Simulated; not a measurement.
# Ta2Cr3Si: a trial structure relaxed, part 2 of 3

Where does this trial cell of Ta2Cr3Si go when cell and atoms are let free?

DFT PBE, scalar-relativistic, plane waves, PAW. Earlier steps stand in the parts before.

**3. A loose first relaxation**

Contents of input.yaml:

```yaml
crystal:
  lattice:
    - [4.21972306, 0.0, 0.0]
    - [-2.10986153, 3.65438737, 0.0]
    - [0.0, 0.0, 6.32496082]
  atoms:
    - { symbol: Ta, position: [0.33333333, 0.66666667, 0.5] }
    - { symbol: Ta, position: [0.66666667, 0.33333333, 0.0] }
    - { symbol: Cr, position: [0.0, 0.0, 0.5], spin: 3.0 }
    - { symbol: Cr, position: [0.33333333, 0.66666667, 0.0], spin: 3.0 }
    - { symbol: Cr, position: [0.0, 0.0, 0.0], spin: -3.0 }
    - { symbol: Si, position: [0.66666667, 0.33333333, 0.5] }
basis:
  ecutwfc: 420
kpoints:
  mp_grid: { grid: [6, 6, 4] }
hamiltonian:
  xc: pbe
scf:
  occupations: { method: gaussian, width: 0.1 }
  lower_state_search: "off"
output:
  forces: true
  stress: true
  eigenvalues: true
  populations: true
magnetization:
  spin_polarized: true
relax:
  adjacent_minimum: "off"
  f_tol: 0.04
  max_steps: 70
  cell: { stress_tol: 0.4 }
```

On the command line:

```bash
dft run input.yaml --threads 4 --pin off --max-ram 8192MiB --backend cpu --events-out ev --progress --plain --runs-dir out
```

Standard output:

```text
Warning: RAYON_NUM_THREADS=4 ignored (pool sized by the plan → 4); use --threads N
Engine: dft, x86_64-unknown-linux-gnu
Pseudopotentials: kind: paw
Pseudopotential: Ta, paw, valence charge 13, recommended cutoff 420 eV (normal), Ta.paw
Pseudopotential: Cr, paw, valence charge 14, recommended cutoff 420 eV (normal), Cr.paw
Pseudopotential: Si, paw, valence charge 4, recommended cutoff 420 eV (normal), Si.paw
Functional definition: PBE
  parameter kappa = 0.804
  parameter beta = 0.06672455060314922
  exchange = pbe_x(kappa = kappa, mu = beta*pi^2/3)
  correlation = pbe_c(beta = beta)
Crystal: 6 atoms, lattice volume = 97.534 Å³
Basis set: ecut = 420 eV, 1875 PW (Γ), exchange–correlation on 60×60×90 points (8 copies of the dense FFT grid, shifted against one another)
Bands: 49, of which v1, the nominal top of the filled ones, is band 36 counted from 1 (35 counted from 0)
Symmetry: 12 space group operations
Space group: P-6m2 (ITA 187), of the structure as read, at distance tolerance 4.6e-5 Å
Magnetic group: BNS 187.209 (UNI 1439), of the structure as read, at distance tolerance 4.6e-5 Å
k-points: 21 of 144 (time reversal used)
Non-local potential: Ta, projectors of the file, l = 0: 3, l = 1: 2, l = 2: 2, l = 3: 1
Non-local potential: Cr, projectors of the file, l = 0: 3, l = 1: 2, l = 2: 3, l = 3: 1
Non-local potential: Si, projectors of the file, l = 0: 2, l = 1: 2, l = 2: 2
PAW form: soft (Blöchl's): semilocal exchange-correlation on the pseudo side does not see the compensation charge
PAW one-centre angular grid: Ta, 590 points (default); XC on 64 Gauss nodes
PAW one-centre angular grid: Cr, 590 points (default); XC on 64 Gauss nodes
PAW one-centre angular grid: Si, 110 points (default); XC on 64 Gauss nodes
Initial density: superposition of atomic densities (chi_scale 0.1, normalization cell)
Starting moments: Σ|m| = 9 μB on 3 of 6 sites
Initial wavefunctions: pseudopotential atomic-orbital guess
Functional: x = pbe(κ = 0.804, μ = 0.2195149727645171), c = pbe(β = 0.06672455060314922)
SCF iter   1: F=—  HF=-30631.900567 eV  |F-HF|=—  |Δ(HF+E_count)|=         —  Δρ=1.35e-1 (↑1.35e-1 ↓9.72e-2)  dr2=4.71e1  dr2_m=3.65e0  M=1.516 μB ∫|m|=5.190 μB  β_m=0.30  ethr=3.10e-3  ⟨swp⟩=5.5  Hψ=7218  notcnv=0
preconditioner: auto → Kerker (q_TF=auto, 2.594 Å⁻¹)  [metal: Δε(μ)=0.005 eV  Ē_g=5.329 eV  σ=0.100 eV  W_gap=0.03  n_scr=22 (ndim 8)  ℏωp=21.3 eV  f_vac=0.000  D(μ)=7.34/eV (n_scr^D=96)]
spin=Collinear: Kerker preconditioning applied to the charge; magnetization (m = ρ↑ − ρ↓) channel mixes plain (no charge-response kernel on spin).
SCF iter   2: F=—  HF=-30627.036617 eV  |F-HF|=—  |Δ(HF+E_count)|=    4.86e0  Δρ=4.54e-2 (↑3.73e-2 ↓4.54e-2)  dr2=5.94e0  dr2_m=4.54e-1  M=2.097 μB ∫|m|=7.138 μB  β_m=0.30  ethr=3.10e-3  ⟨swp⟩=3.4  Hψ=4708  notcnv=0  defer=187
SCF iter   3: F=—  HF=-30626.601821 eV  |F-HF|=—  |Δ(HF+E_count)|=   4.35e-1  Δρ=4.48e-2 (↑4.48e-2 ↓2.87e-2)  dr2=3.57e0  dr2_m=6.30e-1  M=1.862 μB ∫|m|=7.070 μB  β_m=0.30  ethr=3.10e-3  ⟨swp⟩=2.4  Hψ=3069  notcnv=0  defer=188
SCF iter   4: F=—  HF=-30626.354888 eV  |F-HF|=—  |Δ(HF+E_count)|=   2.47e-1  Δρ=3.29e-2 (↑2.89e-2 ↓3.29e-2)  dr2=1.83e0  dr2_m=5.35e-1  M=1.981 μB ∫|m|=7.131 μB  β_m=0.30  ethr=3.10e-3  ⟨swp⟩=2.5  Hψ=2579  notcnv=0  defer=188
SCF iter   5: F=—  HF=-30626.157825 eV  |F-HF|=—  |Δ(HF+E_count)|=   1.97e-1  Δρ=1.84e-2 (↑1.84e-2 ↓1.82e-2)  dr2=1.31e-1  dr2_m=2.77e-1  M=1.788 μB ∫|m|=7.099 μB  β_m=0.30  ethr=2.54e-3  ⟨swp⟩=3.2  Hψ=3427  notcnv=0  defer=182
Mixer restart at iter 5: flushing history
spin-set hold released at iteration 5 (the charge has settled, or the pull on large starting moments outlasts its swing): the magnetisation degrees of freedom join the quasi-Newton model from the next iteration; the mixer history was flushed
SCF iter   6: F=—  HF=-30626.192933 eV  |F-HF|=—  |Δ(HF+E_count)|=   3.51e-2  Δρ=1.71e-2 (↑1.52e-2 ↓1.71e-2)  dr2=1.18e-1  dr2_m=2.16e-1  M=1.710 μB ∫|m|=6.934 μB  β_m=0.65  ethr=1.82e-4  ⟨swp⟩=2.0  Hψ=2671  notcnv=0  defer=189
SCF iter   7: F=—  HF=-30626.309639 eV  |F-HF|=—  |Δ(HF+E_count)|=   1.17e-1  Δρ=2.33e-2 (↑2.33e-2 ↓1.45e-2)  dr2=1.35e0  dr2_m=1.28e-1  M=1.605 μB ∫|m|=6.595 μB  β_m=0.24  ethr=1.64e-4  ⟨swp⟩=2.5  Hψ=3528  notcnv=0  defer=189  recentre
SCF iter   8: F=—  HF=-30626.249883 eV  |F-HF|=—  |Δ(HF+E_count)|=   5.98e-2  Δρ=1.07e-2 (↑1.07e-2 ↓1.06e-2)  dr2=3.07e-2  dr2_m=9.70e-2  M=1.583 μB ∫|m|=6.574 μB  β_m=0.51  ethr=1.64e-4  ⟨swp⟩=2.3  Hψ=3443  notcnv=0  defer=196
SCF iter   9: F=—  HF=-30626.323023 eV  |F-HF|=—  |Δ(HF+E_count)|=   7.31e-2  Δρ=1.04e-2 (↑3.35e-3 ↓1.04e-2)  dr2=2.38e-1  dr2_m=1.42e-2  M=1.337 μB ∫|m|=5.678 μB  β_m=0.37  ethr=4.26e-5  ⟨swp⟩=2.2  Hψ=3318  notcnv=0  defer=196
SCF iter  10: F=—  HF=-30626.314261 eV  |F-HF|=—  |Δ(HF+E_count)|=   8.76e-3  Δρ=3.61e-3 (↑3.61e-3 ↓1.56e-3)  dr2=9.23e-3  dr2_m=5.12e-3  M=1.275 μB ∫|m|=5.621 μB  β_m=0.39  ethr=4.26e-5  ⟨swp⟩=2.2  Hψ=3516  notcnv=0  defer=173
SCF iter  11: F=—  HF=-30626.318440 eV  |F-HF|=—  |Δ(HF+E_count)|=   4.18e-3  Δρ=1.57e-3 (↑1.39e-3 ↓1.57e-3)  dr2=9.70e-4  dr2_m=1.67e-3  M=1.236 μB ∫|m|=5.412 μB  β_m=0.70  ethr=1.28e-5  ⟨swp⟩=2.0  Hψ=2528  notcnv=0  defer=173
SCF iter  12: F=—  HF=-30626.321784 eV  |F-HF|=—  |Δ(HF+E_count)|=   3.34e-3  Δρ=8.37e-4 (↑8.37e-4 ↓7.93e-4)  dr2=5.60e-4  dr2_m=4.99e-4  M=1.193 μB ∫|m|=5.191 μB  β_m=0.85  ethr=1.35e-6  ⟨swp⟩=2.0  Hψ=3268  notcnv=0  defer=173
SCF iter  13: F=—  HF=-30626.323261 eV  |F-HF|=—  |Δ(HF+E_count)|=   1.48e-3  Δρ=4.41e-4 (↑4.06e-4 ↓4.41e-4)  dr2=4.19e-4  dr2_m=6.73e-5  M=1.168 μB ∫|m|=4.997 μB  β_m=0.92  ethr=7.78e-7  ⟨swp⟩=2.3  Hψ=3502  notcnv=0  defer=173
SCF iter  14: F=—  HF=-30626.323422 eV  |F-HF|=—  |Δ(HF+E_count)|=   1.61e-4  Δρ=4.45e-4 (↑3.93e-4 ↓4.45e-4)  dr2=6.65e-4  dr2_m=4.23e-5  M=1.157 μB ∫|m|=4.918 μB  β_m=0.96  ethr=5.81e-7  ⟨swp⟩=2.0  Hψ=2770  notcnv=0  defer=173
SCF iter  15: F=—  HF=-30626.323418 eV  |F-HF|=—  |Δ(HF+E_count)|=   4.35e-6  Δρ=3.26e-4 (↑3.22e-4 ↓3.26e-4)  dr2=3.66e-4  dr2_m=2.69e-5  M=1.162 μB ∫|m|=4.921 μB  β_m=0.98  ethr=5.81e-7  ⟨swp⟩=1.8  Hψ=2134  notcnv=0  defer=173
SCF iter  16: F=—  HF=-30626.323444 eV  |F-HF|=—  |Δ(HF+E_count)|=   2.59e-5  Δρ=3.82e-4 (↑2.88e-4 ↓3.82e-4)  dr2=7.17e-4  dr2_m=5.13e-6  M=1.164 μB ∫|m|=4.921 μB  β_m=0.71  ethr=5.08e-7  ⟨swp⟩=2.0  Hψ=2210  notcnv=0  defer=173
SCF iter  17: F=—  HF=-30626.323412 eV  |F-HF|=—  |Δ(HF+E_count)|=   3.11e-5  Δρ=1.63e-4 (↑9.31e-5 ↓1.63e-4)  dr2=1.02e-4  dr2_m=2.41e-6  M=1.166 μB ∫|m|=4.921 μB  β_m=0.85  ethr=5.08e-7  ⟨swp⟩=1.4  Hψ=1957  notcnv=0  defer=173
SCF iter  18: F=—  HF=-30626.323406 eV  |F-HF|=—  |Δ(HF+E_count)|=   6.82e-6  Δρ=1.04e-4 (↑7.58e-5 ↓1.04e-4)  dr2=4.55e-5  dr2_m=4.16e-7  M=1.167 μB ∫|m|=4.917 μB  β_m=0.81  ethr=1.41e-7  ⟨swp⟩=1.2  Hψ=1898  notcnv=0  defer=173
SCF iter  19: F=—  HF=-30626.323387 eV  |F-HF|=—  |Δ(HF+E_count)|=   1.89e-5  Δρ=3.13e-5 (↑3.13e-5 ↓2.87e-5)  dr2=3.41e-6  dr2_m=2.92e-7  M=1.167 μB ∫|m|=4.917 μB  β_m=0.91  ethr=6.32e-8  ⟨swp⟩=1.2  Hψ=2051  notcnv=0  defer=175
SCF iter  20: F=—  HF=-30626.323387 eV  |F-HF|=—  |Δ(HF+E_count)|=   2.96e-7  Δρ=3.73e-5 (↑3.63e-5 ↓3.73e-5)  dr2=6.29e-6  dr2_m=2.41e-7  M=1.167 μB ∫|m|=4.918 μB  β_m=0.91  ethr=4.74e-9  ⟨swp⟩=2.0  Hψ=2403  notcnv=0  defer=175
SCF iter  21: F=—  HF=-30626.323387 eV  |F-HF|=—  |Δ(HF+E_count)|=   1.60e-7  Δρ=1.62e-5 (↑8.99e-6 ↓1.62e-5)  dr2=5.54e-7  dr2_m=7.77e-8  M=1.167 μB ∫|m|=4.918 μB  β_m=0.95  ethr=4.74e-9  ⟨swp⟩=1.7  Hψ=2050  notcnv=0  defer=175
SCF iter  22: F=—  HF=-30626.323387 eV  |F-HF|=—  |Δ(HF+E_count)|=   1.02e-7  Δρ=1.56e-5 (↑1.49e-5 ↓1.56e-5)  dr2=8.05e-7  dr2_m=7.00e-8  M=1.167 μB ∫|m|=4.918 μB  β_m=0.98  ethr=7.70e-10  ⟨swp⟩=2.0  Hψ=2423  notcnv=0  defer=175
SCF iter  23: F=—  HF=-30626.323387 eV  |F-HF|=—  |Δ(HF+E_count)|=   9.24e-8  Δρ=1.91e-5 (↑1.91e-5 ↓8.40e-6)  dr2=8.88e-7  dr2_m=3.31e-8  M=1.166 μB ∫|m|=4.917 μB  β_m=0.71  ethr=7.70e-10  ⟨swp⟩=2.0  Hψ=2501  notcnv=0  defer=175
SCF iter  24: F=-30626.323387 eV  HF=-30626.323387 eV  |F-HF|=7.69e-8  |Δ(HF+E_count)|=   6.36e-8  Δρ=5.74e-6 (↑5.74e-6 ↓2.36e-6)  dr2=7.28e-8  dr2_m=3.50e-9  M=1.166 μB ∫|m|=4.916 μB  ethr=1.39e-10  ⟨swp⟩=8.9  Hψ=7947  notcnv=0
SCF 1 converged in 24 iterations: F = -30626.323387 eV  dr2 = 7.28e-8
relax step   1: F+E_penalty+E_count = -30626.32338694 eV  Δ(F+E_penalty+E_count) = +0.000e0 eV  max|allowed force component| = 1.395e-16 eV/Å  Δτ_max = 0.0000 Å  P = +14.569 GPa  Ω = 97.534 Å³  (24 SCF iters, dr2 threshold 1.00e-7 eV, accepted)
[... from here on, the SCF cycles and remarks between the steps are left out ...]
relax step   2: F+E_penalty+E_count = -30627.89085963 eV  Δ(F+E_penalty+E_count) = -1.567e0 eV  max|allowed force component| = 1.550e-16 eV/Å  Δτ_max = 0.0000 Å  P = +5.961 GPa  Ω = 98.289 Å³  energy of the carried Pulay correction = -3.310e-4 eV  (17 SCF iters, dr2 threshold 6.00e-7 eV, accepted)
relax step   3: F+E_penalty+E_count = -30628.93803312 eV  Δ(F+E_penalty+E_count) = -1.047e0 eV  max|allowed force component| = 2.375e-16 eV/Å  Δτ_max = 0.0000 Å  P = +1.552 GPa  Ω = 97.101 Å³  energy of the carried Pulay correction = +3.631e-5 eV  (14 SCF iters, dr2 threshold 6.00e-7 eV, accepted)
relax step   4: F+E_penalty+E_count = -30629.65433487 eV  Δ(F+E_penalty+E_count) = -7.163e-1 eV  max|allowed force component| = 1.395e-16 eV/Å  Δτ_max = 0.0000 Å  P = +0.625 GPa  Ω = 94.504 Å³  energy of the carried Pulay correction = +9.292e-4 eV  (14 SCF iters, dr2 threshold 6.00e-7 eV, accepted)
relax step   5: F+E_penalty+E_count = -30630.01193888 eV  Δ(F+E_penalty+E_count) = -3.576e-1 eV  max|allowed force component| = 1.503e-16 eV/Å  Δτ_max = 0.0000 Å  P = +2.418 GPa  Ω = 91.584 Å³  energy of the carried Pulay correction = +1.972e-3 eV  (17 SCF iters, dr2 threshold 6.00e-7 eV, accepted)
relax step   6: F+E_penalty+E_count = -30630.01682037 eV  Δ(F+E_penalty+E_count) = -4.881e-3 eV  max|allowed force component| = 1.018e-16 eV/Å  Δτ_max = 0.0000 Å  P = -2.374 GPa  Ω = 94.585 Å³  energy of the carried Pulay correction = +8.368e-4 eV  (17 SCF iters, dr2 threshold 6.00e-7 eV, accepted)
relax step   7: F+E_penalty+E_count = -30630.03147334 eV  Δ(F+E_penalty+E_count) = -1.465e-2 eV  max|allowed force component| = 1.002e-16 eV/Å  Δτ_max = 0.0000 Å  P = -0.030 GPa  Ω = 93.006 Å³  energy of the carried Pulay correction = +1.428e-3 eV  (14 SCF iters, dr2 threshold 6.00e-7 eV, accepted)
relax step   8: F+E_penalty+E_count = -30630.04568932 eV  Δ(F+E_penalty+E_count) = -1.422e-2 eV  max|allowed force component| = 8.404e-17 eV/Å  Δτ_max = 0.0000 Å  P = +0.304 GPa  Ω = 93.006 Å³  stress off target by 5.06e-1 GPa  SCF on the basis re-selected at this cell (its energy is not comparable with the rows above)  (11 SCF iters)
relax step   9: F+E_penalty+E_count = -30630.04603653 eV  Δ(F+E_penalty+E_count) = -3.472e-4 eV  max|allowed force component| = 6.843e-17 eV/Å  Δτ_max = 0.0000 Å  P = +0.016 GPa  Ω = 93.190 Å³  energy of the carried Pulay correction = -6.195e-5 eV  (9 SCF iters, dr2 threshold 6.00e-7 eV, accepted)
relax step  10: F+E_penalty+E_count = -30630.04610236 eV  Δ(F+E_penalty+E_count) = -6.582e-5 eV  max|allowed force component| = 7.575e-17 eV/Å  Δτ_max = 0.0000 Å  P = +0.018 GPa  Ω = 93.190 Å³  stress off target by 2.89e-2 GPa  SCF on the basis re-selected at this cell (its energy is not comparable with the rows above)  (8 SCF iters)
basis re-selected at this cell: Δ(F+E_penalty+E_count) = -6.582e-5 eV, ΔP = +0.002 GPa vs the last step (what re-selecting the basis moved, of the pressure what is left beyond the Pulay correction that the steps carried, after the strain that the cell walked since its last selection, with what the two solves' SCF thresholds leave and, on support functions, any second-order correction that the steps lacked; it is no measure of the basis error at this ecutwfc). This SCF's stress stands 2.89e-2 GPa from its target on what of the cell is left free (relax.cell.stress_tol is 4.00e-1 GPa) and its largest allowed force component is 7.57e-17 eV/Å (relax.f_tol is 4.00e-2 eV/Å): within both
SCF converged after 8 iterations
Magnetization: 1.6055 μB (36.8027 up, 35.1973 down)
Absolute magnetization: 6.6589 μB (∫|ρ↑−ρ↓|, with the PAW one-centre terms)
Spin contamination: 1.8779 ħ² per cell (⟨S²⟩ above its minimum at these occupations)
Per-site moments (μB) at R_I (Å): [(-0.11969441904750995, 1.0463641392529697), (-0.016796333524515126, 1.0463641392529697), (1.8022016450992806, 1.0463641392529697), (1.8668756420840125, 1.0463641392529697), (-1.9402737418091593, 1.0463641392529697), (-0.025773291451930296, 1.0463641392529697)]
Free energy (F): -30630.046102 eV
Harris-Foulkes:  -30630.046102 eV  (|F-HF|=2.18e-10)
Internal energy: -30630.017771 eV  (E = F + TS)
E sigma→0 (E₀):  -30630.031937 eV
Entropy (-TS):   -0.028332 eV (-4.722 meV/atom)
Fermi energy:    16.025147 eV
--- Per-component energies (eV) ---
  E_band       = -807.913077
  E_kinetic    = 1802.682660
  E_local      = -6058.483901  (includes V_loc(G=0)·N_el)
  E_nonlocal   = 302.153344
  E_hartree    = 2545.262247
  E_xc         = -909.343800
  E_vxc        = -986.886083  (∫ρ·V_xc dr)
  E_paw        = -20898.200903  (= ΣΔE_a)
  E_vpaw       = -957.903948  (= ΣTr[D̂ρ^β])
  E_aug_tail   = 0.001419  (compensation charges beyond the density's cutoff)
  E_ewald      = -7414.088836
  E_smearing   = -0.028332  (= −TS)
  E_closure    = 0.000000  (closes the sum)
  Σ components = -30630.046102   (vs F -30630.046102, Δ=0.00e0)
--- Forces (eV/Å), atoms counted from 1 ---
  atom   1  Ta     0.00000000     0.00000000     0.00000000
  atom   2  Ta     0.00000000     0.00000000     0.00000000
  atom   3  Cr    -0.00000000    -0.00000000    -0.00000000
  atom   4  Cr    -0.00000000    -0.00000000     0.00000000
  atom   5  Cr     0.00000000     0.00000000     0.00000000
  atom   6  Si     0.00000000    -0.00000000    -0.00000000
  max |Σ_I F_I| component: 1.62e-17 eV/Å
--- Stress (GPa, compression-positive) ---
        0.028945      -0.000000      -0.000000
       -0.000000       0.028945       0.000000
       -0.000000       0.000000      -0.004790
  P = ⅓ Tr σ = 0.0177 GPa (0.177 kbar)
--- Band table (eV; the first three rows and the last of 42) ---
  k-point 0 ↑: bands = ["-56.2121", "-56.0105", "-54.2310", "-51.6579", "-51.6053", "-27.6165", "-27.5893", "-27.5893", "-27.4315", "-27.3951", "-27.3951", "-25.6370", "-25.6370", "-25.5731", "-18.3516", "-18.1818", "-18.1818", "-18.1434", "-18.1434", "-18.1184", "5.9646", "10.8696", "12.3612", "12.3612", "13.1920", "13.3280", "13.3280", "13.5628", "14.1772", "14.1784", "14.1784", "14.3486", "14.3486", "15.3226", "15.3226", "15.4657", "15.7089", "15.7089", "16.6652", "16.6652", "16.8203", "16.8203", "18.2973", "18.2973", "19.0168", "19.0755", "19.0755", "20.4825", "20.9452"]
[... 3 lines left out ...]
--- Relaxed structure (8 steps of the walk, 8 accepted, 2 SCFs on fresh bases) ---
  F+E_penalty+E_count = -30630.04610236 eV   max|allowed force component| = 7.575e-17 eV/Å   (the final SCF, on the basis selected at the relaxed cell)
  cell:  # Å, volume = 93.1901 Å³
    - [4.605482170400452, 9.416099511691676e-34, 0.0]
    - [-2.302741085200226, 3.9884645562430845, 0.0]
    - [0.0, 0.0, 5.073280675165915]
  atoms:
    - { symbol: Ta, position: [0.33333333333333337, 0.6666666666666667, 0.5000000000000001] }
    - { symbol: Ta, position: [0.6666666666666667, 0.33333333333333337, 0.0] }
    - { symbol: Cr, position: [5.668133700750291e-34, 1.3973311366539845e-33, 0.5000000000000001] }
    - { symbol: Cr, position: [0.33333333333333337, 0.6666666666666667, 0.0] }
    - { symbol: Cr, position: [5.268026812727447e-34, 8.000434428301754e-34, 0.0] }
    - { symbol: Si, position: [0.6666666666666667, 0.33333333333333337, 0.5000000000000001] }
--- Löwdin populations: 6 sites ---
  site symbol       q [e]    m [muB]
     0     Ta     12.8369    -0.2464
     1     Ta     12.9043    -0.0480
     2     Cr     13.8176     2.0452
     3     Cr     13.8714     2.1007
     4     Cr     13.8065    -2.2223
     5     Si      4.3137    -0.0031
  spilling = 0.006245 (of n_electrons = 72.000000)
```

Wall time 23 s (4 threads of AMD EPYC 9R45 (Zen 5), shared host); peak memory 0.57 GiB.

Relaxation path:

```csv
step,energy from step 1 (eV/cell),largest force component (eV/Å),pressure (GPa),volume (Å³)
1,0.0000,0.0000,14.57,97.53
2,-1.5675,0.0000,5.96,98.29
3,-2.6146,0.0000,1.55,97.10
4,-3.3309,0.0000,0.62,94.50
5,-3.6886,0.0000,2.42,91.58
6,-3.6934,0.0000,-2.37,94.59
7,-3.7081,0.0000,-0.03,93.01
8,-3.7223,0.0000,0.30,93.01
9,-3.7226,0.0000,0.02,93.19
10,-3.7227,0.0000,0.02,93.19
```

Step 1 is the start. Steps 8, 10 each repeat the geometry before them on a plane-wave basis chosen anew, so the energy can jump there without any move.

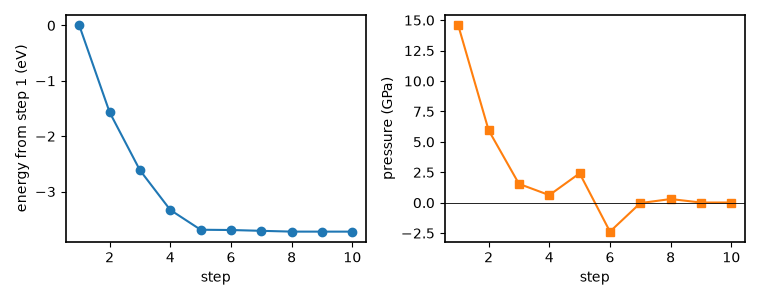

Energy and pressure along the relaxation.

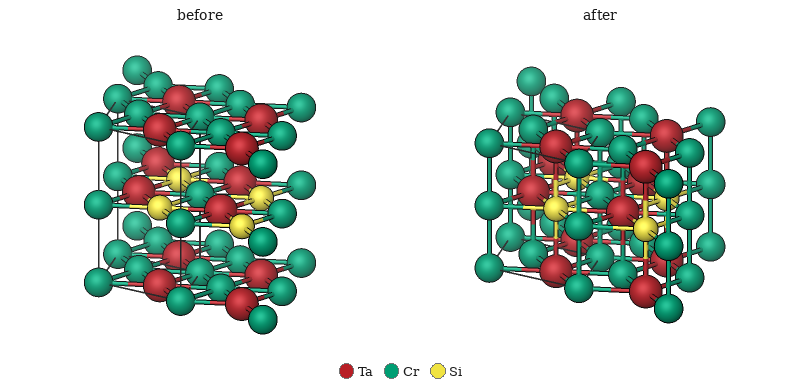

The structure before (left) and after (right) the relaxation, drawn at the same scale.

|  | before | after | change |
| --- | --- | --- | --- |
| a (Å) | 4.220 | 4.605 | +9.1 % |
| b (Å) | 4.220 | 4.605 | +9.1 % |
| c (Å) | 6.325 | 5.073 | -19.8 % |
| volume (Å³/atom) | 16.26 | 15.53 | -4.5 % |
| shortest distance (Å) | 2.436 | 2.537 | +4.1 % |
| space group (0.01 Å) | P-6m2 | P-6m2 | same |

The run keeps the 12 symmetry operations of the start, so it could not have lowered the symmetry.

Per atom:

```
atom  moment in the atom's sphere (μB)  Löwdin electrons
 Ta1                             -0.12             12.84
 Ta2                             -0.02             12.90
 Cr3                              1.80             13.82
 Cr4                              1.87             13.87
 Cr5                             -1.94             13.81
 Si6                             -0.03              4.31
```

The Löwdin counts miss 0.45 of the 72 electrons, which the atomic orbitals do not span, so they are no charges.

(Part 2 of 3 ends here.)
